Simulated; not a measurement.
# 43CaO–43SiO₂–14Al₂O₃ (mol %) glass: pair distribution functions

A 43CaO–43SiO₂–14Al₂O₃ (mol %) glass at 2.82 g/cm³. 160 atoms were melted at 4500 K with the pair potential of Pedone and co-workers (2006) and cooled to 300 K at 20 K/ps. After that cell and atoms were relaxed with PBE. g(r) compares the number of pairs at each distance with that of a uniform spread of atoms; distances are smeared by 0.07 Å. Other pairs aren't drawn.

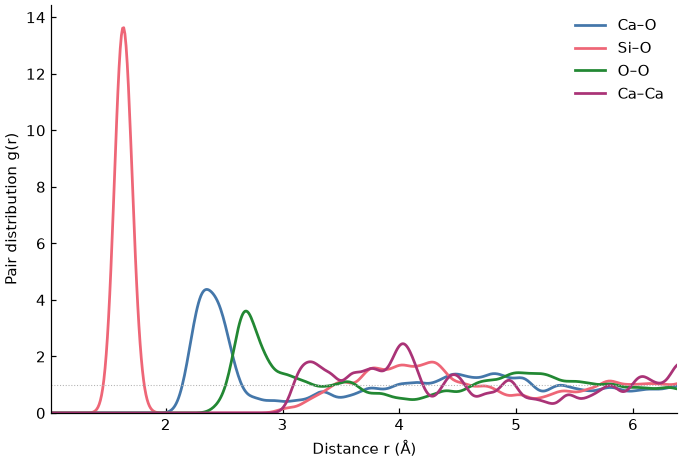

g(r) of Ca–O peaks at 2.4 Å. Counted to 3.0 Å, a Ca atom has 6.0 O neighbours on average, and 0.1 Å less or more makes that 5.7 or 6.1. The Si–O bonds average 1.65 Å, with a spread of 0.03 Å, and no Si–O pair lies between 1.76 and 3.00 Å, so neighbours can be counted without a choice of cutoff: every Si atom has four. The curves end at 6.4 Å, half the width of the periodic box.

Unless a measurement is named, the values are calculated.

Measured cost: 7.6 min on 4 threads of Intel Xeon Platinum 8488C (Sapphire Rapids), shared host (cell relaxation, PBE, Ca3Al2Si3O12, 160 atoms, k-mesh 1×1×1, cutoff 420 eV).
